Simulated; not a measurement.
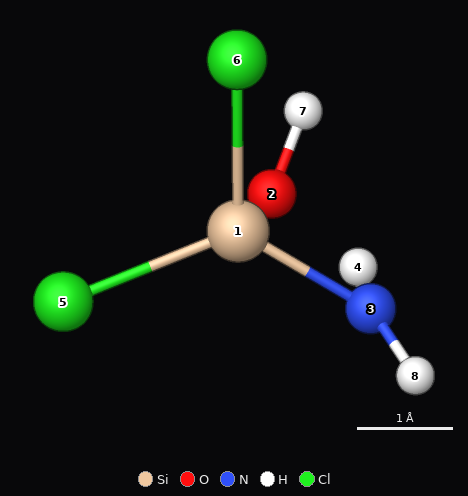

**Figure 1.** The input geometry (ball-and-stick view, seen at a tilt; atoms are numbered from 1 in the order of the input). Bond lengths as drawn: Cl–Si 2.00 to 2.01 Å, H–N 1.00 Å, H–O 0.96 Å and N–Si 1.65 Å.

## Run report: SiNH₃Cl₂O, geometry relaxation

SiNH₃Cl₂O, computed with UKS r2SCAN-D4/def2-SVP.

The input holds or restrains some coordinates. It belongs to a series of runs on one base structure; here: pulled along the bonds that form and break, towards end B. Figures and captions count atoms from 1; the log counts them from 0 in places.

The program's output
```
The last accepted step is kept in [file] (removed where the run ends without a failure and the disk answers)
Engine: dft, aarch64-unknown-linux-gnu
Functional definition: r2SCAN
  parameter k0 = 0.174
  parameter k1 = 0.065
  parameter a1 = 4.9479
  exchange = r2scan_x(k0 = k0, k1 = k1, a1 = a1)
  correlation = r2scan_c
1075 factors; their error is unknown
mean field evaluation 1: about -36483.3431 eV, gradient 5.2e1 eV
mean field evaluation 2: about -36415.9446 eV, gradient 1.2e2 eV
mean field evaluation 4: about -36493.8215 eV, gradient 6.9e0 eV
mean field evaluation 8: about -36494.0194 eV, gradient 1.8e-1 eV
mean field evaluation 16: about -36493.9484 eV, gradient 8.1e-5 eV
mean field -36493.94835557 eV, -1341.1278655804 hartree, gradient 8.3e-5 eV, S^2 0.000000; 0 other end points of the search recorded, 0 dependent functions left out
the calculation of the forces begins
reference -36493.94836410 eV, -1341.1278658939 hartree; 33, 33 occupied and 64, 64 virtual orbitals, 1075 factors
relax step   1: F+E_penalty+E_count = -36494.00577713 eV  Δ(F+E_penalty+E_count) = +0.000e0 eV  max|allowed force component| = 2.506e0 eV/Å  E_restraint = 30.80589952 eV  max|allowed force component, restraints' pulls added| = 3.395e1 eV/Å  Δτ_max = 0.0000 Å  (31 SCF iters, accepted)
  distance H 3 - O 1 = 1.2796 Å
  distance Si 0 - O 1 = 2.0666 Å
  distance H 3 - N 2 = 1.3447 Å
these checks for a lower state are left out or cut short: starts, cluster_reference, orbital_swaps, neighbouring_geometries, increment
1075 factors; their error is unknown
mean field -36493.20786257 eV, -1341.1006529648 hartree, gradient 2.3e-5 eV, S^2 0.000000; 0 other end points of the search recorded, 0 dependent functions left out
[... from here on the field's lines of each further geometry are left out, up to the last ...]
relax step   2: F+E_penalty+E_count = -36493.26631161 eV  Δ(F+E_penalty+E_count) = +7.395e-1 eV  max|allowed force component| = 3.183e0 eV/Å  E_restraint = 13.69099120 eV  max|allowed force component, restraints' pulls added| = 2.445e1 eV/Å  Δτ_max = 0.1949 Å  (39 SCF iters, accepted)
relax step   3: F+E_penalty+E_count = -36493.32935438 eV  Δ(F+E_penalty+E_count) = -6.304e-2 eV  max|allowed force component| = 2.955e0 eV/Å  E_restraint = 3.99516057 eV  max|allowed force component, restraints' pulls added| = 1.080e1 eV/Å  Δτ_max = 0.1995 Å  (40 SCF iters, accepted)
relax step   4: F+E_penalty+E_count = -36493.23694203 eV  Δ(F+E_penalty+E_count) = +9.241e-2 eV  max|allowed force component| = 1.994e0 eV/Å  E_restraint = 0.02513268 eV  max|allowed force component, restraints' pulls added| = 2.925e0 eV/Å  Δτ_max = 0.1935 Å  (40 SCF iters, accepted)
relax step   5: F+E_penalty+E_count = -36493.30375247 eV  Δ(F+E_penalty+E_count) = -6.681e-2 eV  max|allowed force component| = 2.260e0 eV/Å  E_restraint = 0.05314821 eV  max|allowed force component, restraints' pulls added| = 3.496e0 eV/Å  Δτ_max = 0.1940 Å  (39 SCF iters, accepted)
relax step   6: F+E_penalty+E_count = -36493.39925898 eV  Δ(F+E_penalty+E_count) = -9.551e-2 eV  max|allowed force component| = 2.096e0 eV/Å  E_restraint = 0.05227769 eV  max|allowed force component, restraints' pulls added| = 2.834e0 eV/Å  Δτ_max = 0.1905 Å  (40 SCF iters, accepted)
relax step   7: F+E_penalty+E_count = -36493.48257137 eV  Δ(F+E_penalty+E_count) = -8.331e-2 eV  max|allowed force component| = 3.760e-1 eV/Å  E_restraint = 0.00240367 eV  max|allowed force component, restraints' pulls added| = 4.273e-1 eV/Å  Δτ_max = 0.1995 Å  (34 SCF iters, accepted)
relax step   8: F+E_penalty+E_count = -36493.53218917 eV  Δ(F+E_penalty+E_count) = -4.962e-2 eV  max|allowed force component| = 2.713e-1 eV/Å  E_restraint = 0.00221375 eV  max|allowed force component, restraints' pulls added| = 2.410e-1 eV/Å  Δτ_max = 0.1115 Å  (34 SCF iters, accepted)
relax step   9: F+E_penalty+E_count = -36493.54634610 eV  Δ(F+E_penalty+E_count) = -1.416e-2 eV  max|allowed force component| = 2.362e-1 eV/Å  E_restraint = 0.00218999 eV  max|allowed force component, restraints' pulls added| = 1.784e-1 eV/Å  Δτ_max = 0.0745 Å  (33 SCF iters, accepted)
relax step  10: F+E_penalty+E_count = -36493.54873676 eV  Δ(F+E_penalty+E_count) = -2.391e-3 eV  max|allowed force component| = 3.443e-1 eV/Å  E_restraint = 0.00226651 eV  max|allowed force component, restraints' pulls added| = 1.655e-1 eV/Å  Δτ_max = 0.0256 Å  (34 SCF iters, accepted)
relax step  11: F+E_penalty+E_count = -36493.54700536 eV  Δ(F+E_penalty+E_count) = +1.731e-3 eV  max|allowed force component| = 6.969e-1 eV/Å  E_restraint = 0.00584910 eV  max|allowed force component, restraints' pulls added| = 6.969e-1 eV/Å  Δτ_max = 0.1950 Å  (35 SCF iters, rejected (line search))
relax step  12: F+E_penalty+E_count = -36493.55680746 eV  Δ(F+E_penalty+E_count) = -8.071e-3 eV  max|allowed force component| = 3.385e-1 eV/Å  E_restraint = 0.00208291 eV  max|allowed force component, restraints' pulls added| = 1.773e-1 eV/Å  Δτ_max = 0.0951 Å  (35 SCF iters, accepted)
the calculation of the forces begins
reference -36493.50215630 eV, -1341.1114680597 hartree; 33, 33 occupied and 64, 64 virtual orbitals, 1075 factors
relax step  13: F+E_penalty+E_count = -36493.55812018 eV  Δ(F+E_penalty+E_count) = -1.313e-3 eV  max|allowed force component| = 2.942e-1 eV/Å  E_restraint = 0.00229141 eV  max|allowed force component, restraints' pulls added| = 2.958e-2 eV/Å  Δτ_max = 0.0290 Å  (34 SCF iters, accepted)
  distance H 3 - O 1 = 0.9729 Å
  distance Si 0 - O 1 = 3.0581 Å
  distance H 3 - N 2 = 2.3215 Å
```

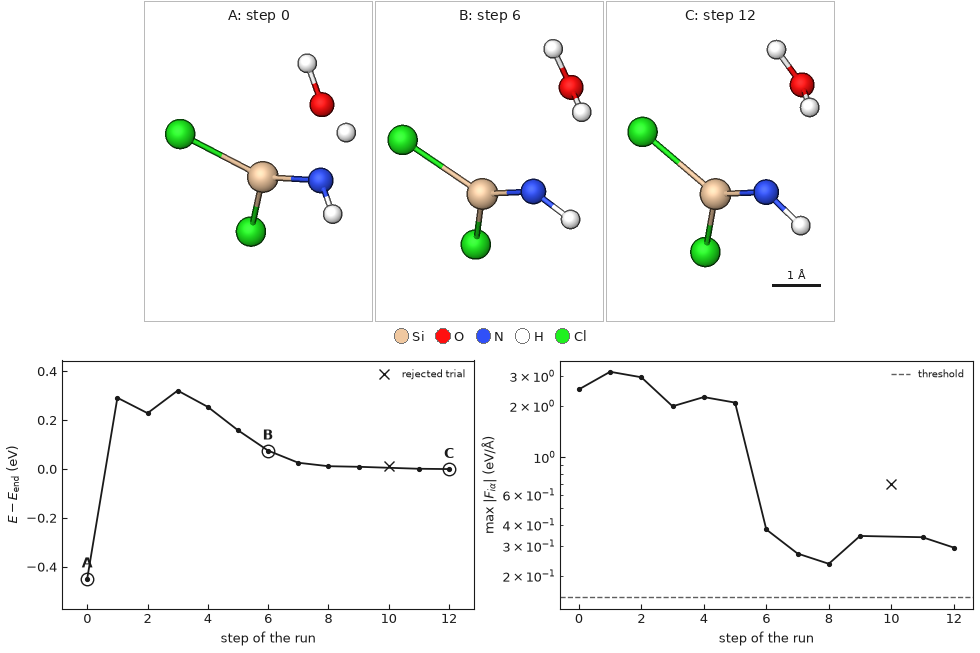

**Figure 2.** Frames of the restrained relaxation (ball-and-stick view, seen at a tilt) above the curves, on which the letters mark them (the first geometry is step 0 here and step 1 in the log).

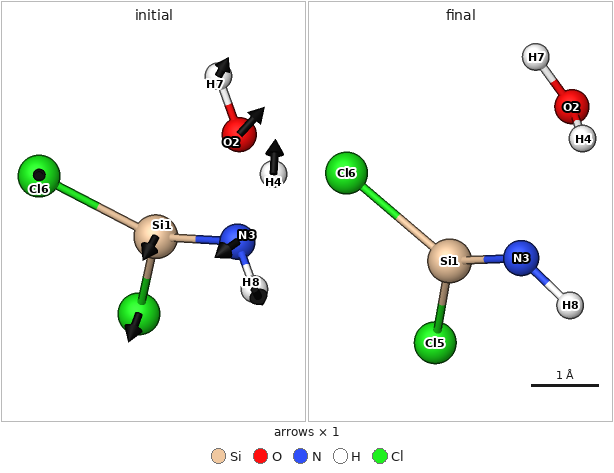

**Figure 3.** Before (left) and after (right) the restrained relaxation, at one scale (ball-and-stick view, seen at a tilt). The black arrows give the displacements, at true length. The largest move after the best rigid fit is that of O2, 0.57 Å. Largest moves by element: O 0.57 Å, H 0.56 Å, N 0.51 Å, Cl 0.50 Å, Si 0.46 Å. Among the contacts that change: O2–H4 1.280 → 0.973 Å, Si1–N3 1.653 → 1.601 Å, Si1–Cl5 2.000 → 2.043 Å, N3–H8 1.004 → 1.021 Å. New bonds form: O2–H4 (1.28 → 0.97 Å). Among the angles that change: Si1–N3–H8 131.3° → 118.8°, N3–Si1–Cl5 127.4° → 132.4°, N3–Si1–Cl6 122.0° → 119.0°. Over 12 geometry steps the energy rises by 0.448 eV. Largest force component: 2.5 eV/Å at the start, 0.29 eV/Å at the end. The line search rejected the trial step at point 10 (counted from 0) and went back. (Atoms are counted from 1 in the order of the input.)

```
1075 factors; their error is unknown
mean field -36493.50214749 eV, -1341.1114677359 hartree, gradient 2.1e-5 eV, S^2 0.000000; 1 other end points of the search recorded, 0 dependent functions left out
the calculation of the forces begins
reference -36493.50215630 eV, -1341.1114680597 hartree; 33, 33 occupied and 64, 64 virtual orbitals, 1075 factors
Total energy: -36493.55812900 eV, -1341.1135250184 hartree
Atom 0 at    -0.691443     0.733764     0.539399 Å, force     0.294184    -0.188872    -0.166739 eV/Å
Atom 1 at     1.658225    -0.833286    -0.633313 Å, force    -0.207493     0.198014     0.147774 eV/Å
Atom 2 at    -1.395940    -0.260997    -0.497885 Å, force    -0.020398     0.013516     0.032185 eV/Å
Atom 3 at     0.750728    -1.039225    -0.917070 Å, force    -0.038342    -0.018150    -0.026232 eV/Å
Atom 4 at    -0.237087     2.723822     0.446894 Å, force    -0.005204     0.002697     0.006692 eV/Å
Atom 5 at    -0.161916     0.033113     2.370828 Å, force    -0.012319    -0.003741    -0.004348 eV/Å
Atom 6 at     1.804156    -1.469411     0.080320 Å, force    -0.004556    -0.001987     0.009986 eV/Å
Atom 7 at    -1.726623     0.112119    -1.389173 Å, force    -0.005872    -0.001478     0.000682 eV/Å
Dipole moment:    -0.097815     0.056082     0.101720 e Å
```

Trajectory as extended XYZ (Å, eV, eV/Å), 13 frames, from step=1 to step=13
```
8
Properties=species:S:1:pos:R:3:forces:R:3 step=1 energy=-36494.00578
Si   -0.2825    0.5503    0.4435    1.8882  -2.5064  -2.0870
O     1.3338   -0.4548   -0.3617   -1.3859   1.5317   0.2430
N    -0.9702   -0.3259   -0.7776    0.6449   0.1049   0.1709
H     0.2816   -0.7485   -1.0281   -0.9244   0.6078   0.6656
Cl    0.2169    2.4869    0.4170    0.0901   0.9271   0.0022
Cl   -0.3517   -0.0585    2.3626   -0.1143  -0.1352   0.8249
H     1.6421   -1.1931    0.1620    0.1766  -0.5104   0.4932
H    -1.8699   -0.2565   -1.2177   -0.3752  -0.0195  -0.3128
8
Properties=species:S:1:pos:R:3:forces:R:3 step=2 energy=-36493.26631
Si   -0.4252    0.6178    0.4894    0.0247  -2.6115  -3.1740
O     1.4426   -0.5356   -0.4631   -2.8147   1.1588  -1.1219
N    -1.0903   -0.2773   -0.7322    3.1830   0.6415   2.5298
H     0.4721   -0.7895   -1.0327    1.6330   0.6085   1.8256
Cl    0.2164    2.5045    0.4179    0.2660   0.9908   0.1072
Cl   -0.3557   -0.0599    2.3784    0.1191  -0.1547   0.8229
H     1.6544   -1.2138    0.1732   -0.0482  -0.8971   0.3174
H    -1.9143   -0.2464   -1.2308   -2.3629   0.2637  -1.3071
8
Properties=species:S:1:pos:R:3:forces:R:3 step=3 energy=-36493.32935
Si   -0.5676    0.6782    0.5273   -0.6242  -2.0021  -2.7470
O     1.5232   -0.6071   -0.5605   -0.4387   0.5276   0.1946
N    -1.1852   -0.2326   -0.6715    2.3511   0.9072   2.9553
H     0.6679   -0.8268   -1.0251    0.4726  -0.0764   0.6909
Cl    0.2216    2.5165    0.4200    0.2380   0.7431   0.1449
Cl   -0.3517   -0.0616    2.3881    0.2083  -0.0985   0.5916
H     1.6495   -1.2271    0.1755   -0.3016  -0.1932  -0.3976
H    -1.9576   -0.2396   -1.2539   -1.9056   0.1923  -1.4327
8
Properties=species:S:1:pos:R:3:forces:R:3 step=4 energy=-36493.23694
Si   -0.7456    0.7435    0.5661    0.9149  -0.2751  -0.2175
O     1.6651   -0.6859   -0.6232    1.5004   0.4963   1.1351
N    -1.3096   -0.2184   -0.5444   -1.9945  -0.2728  -1.6169
H     0.8529   -0.8635   -1.0584   -1.6164  -0.3870  -0.7369
Cl    0.2302    2.5340    0.4335   -0.2540   0.0929   0.0944
Cl   -0.3169   -0.0446    2.4059   -0.0448   0.1499  -0.0283
H     1.6350   -1.2472    0.1663   -0.0477  -0.0207  -0.2025
H    -2.0110   -0.2181   -1.3458    1.5421   0.2164   1.5726
8
Properties=species:S:1:pos:R:3:forces:R:3 step=5 energy=-36493.30375
Si   -0.6423    0.6645    0.5032   -0.2897  -0.0456  -0.5016
O     1.7909   -0.7936   -0.6314   -2.2596   0.7231  -0.4791
N    -1.4428   -0.2435   -0.5383   -0.0680   0.2152   0.2567
H     0.8089   -0.7343   -0.9205    1.9307  -0.4812   0.4167
Cl    0.0938    2.5857    0.4009   -0.1114  -0.3096   0.0360
Cl   -0.3104   -0.0201    2.4048    0.0830   0.0210  -0.3842
H     1.7503   -1.3683    0.1414   -0.0808  -0.2349   0.1028
H    -2.0483   -0.0905   -1.3602    0.7956   0.1119   0.5526
8
Properties=species:S:1:pos:R:3:forces:R:3 step=6 energy=-36493.39926
Si   -0.7236    0.7406    0.5590    0.3961  -0.5447  -0.6884
O     1.7083   -0.6876   -0.5888   -2.0965  -1.2297   0.1678
N    -1.3905   -0.2242   -0.5163   -0.3058   0.0311   0.1260
H     0.7956   -0.9134   -0.9838    1.6346   0.6021   0.5821
Cl    0.0683    2.6195    0.4246   -0.1430   0.0342   0.0819
Cl   -0.2854   -0.0065    2.4056   -0.0453   0.0924  -0.1043
H     1.7577   -1.4174    0.0792    0.1449   0.7966  -0.5835
H    -1.9302   -0.1110   -1.3795    0.4150   0.2179   0.4184
8
Properties=species:S:1:pos:R:3:forces:R:3 step=7 energy=-36493.48257
Si   -0.6921    0.7463    0.5820    0.1532  -0.2478  -0.3278
O     1.6803   -0.7556   -0.6386   -0.3760   0.0995   0.1121
N    -1.3739   -0.2396   -0.4642   -0.1175  -0.0249   0.1505
H     0.7846   -0.9091   -1.0026    0.2612  -0.0488   0.2140
Cl   -0.0196    2.6839    0.4648   -0.0880  -0.1826   0.0096
Cl   -0.4084    0.1136    2.5068    0.0265   0.0496  -0.3405
H     1.8335   -1.5241   -0.0663   -0.1472   0.1291  -0.1174
H    -1.8043   -0.1155   -1.3820    0.2876   0.2259   0.2994
8
Properties=species:S:1:pos:R:3:forces:R:3 step=8 energy=-36493.53219
Si   -0.6974    0.7329    0.5707    0.2713  -0.0214  -0.2115
O     1.6690   -0.7748   -0.6461   -0.1999   0.0956   0.2412
N    -1.4173   -0.2415   -0.4582   -0.0595  -0.2311  -0.0080
H     0.7488   -0.9369   -0.9188   -0.0009  -0.0767  -0.0107
Cl   -0.0901    2.6827    0.4397   -0.0232  -0.0429   0.0177
Cl   -0.3255    0.0781    2.4577    0.0064  -0.0115  -0.0772
H     1.8521   -1.5138   -0.0447   -0.0794   0.1319  -0.0810
H    -1.7394   -0.0267   -1.4004    0.0852   0.1561   0.1295
8
Properties=species:S:1:pos:R:3:forces:R:3 step=9 energy=-36493.54635
Si   -0.6878    0.7329    0.5511    0.2167  -0.0462  -0.1455
O     1.6657   -0.8059   -0.6511   -0.2081   0.2362   0.1611
N    -1.4191   -0.2421   -0.4748   -0.0027  -0.1887   0.0228
H     0.7389   -0.9858   -0.8841   -0.0643  -0.0709  -0.0729
Cl   -0.1567    2.7034    0.4479    0.0130   0.0036  -0.0029
Cl   -0.2660    0.0570    2.4181    0.0230  -0.0280  -0.0252
H     1.8634   -1.4990   -0.0072   -0.0164  -0.0086   0.0388
H    -1.7382    0.0395   -1.3999    0.0388   0.1026   0.0238
8
Properties=species:S:1:pos:R:3:forces:R:3 step=10 energy=-36493.54874
Si   -0.6882    0.7317    0.5473    0.2228  -0.0490  -0.1707
O     1.6631   -0.8126   -0.6519   -0.2355   0.3443   0.0600
N    -1.4175   -0.2432   -0.4814    0.0081  -0.1777   0.0625
H     0.7374   -1.0001   -0.8820   -0.0763  -0.0621  -0.0815
Cl   -0.1666    2.7048    0.4502    0.0101   0.0115  -0.0077
Cl   -0.2469    0.0516    2.4074    0.0188  -0.0422  -0.0054
H     1.8573   -1.4832    0.0120    0.0275  -0.1242   0.1479
H    -1.7386    0.0508   -1.4016    0.0245   0.0993  -0.0051
8
Properties=species:S:1:pos:R:3:forces:R:3 step=11 energy=-36493.54701 accepted=F
Si   -0.6796    0.7357    0.5326    0.3418  -0.2533  -0.0942
O     1.6620   -0.8413   -0.6374   -0.5323  -0.3506   0.6656
N    -1.3870   -0.2627   -0.4965   -0.0898   0.0053  -0.0998
H     0.7547   -1.0437   -0.9561    0.3875   0.0594   0.1760
Cl   -0.2460    2.7285    0.4474    0.0077   0.0165   0.0354
Cl   -0.1161   -0.0027    2.3430   -0.0174   0.0733  -0.0217
H     1.7373   -1.4233    0.1536   -0.0846   0.4677  -0.6969
H    -1.7253    0.1093   -1.3865   -0.0129  -0.0183   0.0356
8
Properties=species:S:1:pos:R:3:forces:R:3 step=12 energy=-36493.55681
Si   -0.6855    0.7335    0.5388    0.2968  -0.1322  -0.1013
O     1.6576   -0.8304   -0.6530   -0.2136   0.0526   0.3385
N    -1.4011   -0.2583   -0.4888   -0.0714  -0.0326  -0.1000
H     0.7431   -1.0351   -0.9176    0.0008  -0.0204  -0.0194
Cl   -0.2094    2.7186    0.4538   -0.0027  -0.0010  -0.0058
Cl   -0.1838    0.0289    2.3768    0.0085  -0.0027  -0.0029
H     1.8049   -1.4477    0.0830   -0.0392   0.1388  -0.1773
H    -1.7256    0.0906   -1.3931    0.0208  -0.0026   0.0682
8
Properties=species:S:1:pos:R:3:forces:R:3 step=13 energy=-36493.55812
Si   -0.6914    0.7338    0.5394    0.2942  -0.1889  -0.1667
O     1.6582   -0.8333   -0.6333   -0.2075   0.1980   0.1478
N    -1.3959   -0.2610   -0.4979   -0.0204   0.0135   0.0322
H     0.7507   -1.0392   -0.9171   -0.0383  -0.0181  -0.0262
Cl   -0.2371    2.7238    0.4469   -0.0052   0.0027   0.0067
Cl   -0.1619    0.0331    2.3708   -0.0123  -0.0037  -0.0043
H     1.8042   -1.4694    0.0803   -0.0046  -0.0020   0.0100
H    -1.7266    0.1121   -1.3892   -0.0059  -0.0015   0.0007
```

The run was set up as follows.

Input
```yaml
crystal:
  periodic: [false, false, false]
  atoms:
    - { symbol: Si, position_ang: [-0.2825, 0.5503, 0.4435] }
    - { symbol: O, position_ang: [1.3338, -0.4548, -0.3617] }
    - { symbol: "N", position_ang: [-0.9702, -0.3259, -0.7776] }
    - { symbol: H, position_ang: [0.2816, -0.7485, -1.0281] }
    - { symbol: Cl, position_ang: [0.2169, 2.4869, 0.417] }
    - { symbol: Cl, position_ang: [-0.3517, -0.0585, 2.3626] }
    - { symbol: H, position_ang: [1.6421, -1.1931, 0.162] }
    - { symbol: H, position_ang: [-1.8699, -0.2565, -1.2177] }
magnetization:
  spin_polarized: true
basis:
  gaussian: { orbitals: def2-SVP }
hamiltonian:
  xc: r2scan
  dispersion: d4
relax:
  f_tol: 0.15
  max_steps: 25
  restrain:
    - { distance: [3, 1], at: 0.97, k: 30.0 }
    - { distance: [0, 1], at: 3.07, k: 30.0 }
    - { distance: [3, 2], at: 2.32, k: 30.0 }
```

Launch command:
```bash
dft run input.yaml --threads 4 --pin off --max-ram 5120MiB --backend cpu --events-out ev --progress --plain --runs-dir out
```

Summary

- outcome: converged under the restraints of the input
- total energy: −36493.5581 eV
- mean-field energy: −36493.5022 eV
- largest force (length of the vector) at the end, held atoms and coordinates included: 0.387 eV/Å
- hardware: 4 threads of Arm Neoverse N1, 16 GiB of memory available, shared host
- wall time: 79 s (CPU time 5 min)
- peak memory: 0.23 GiB
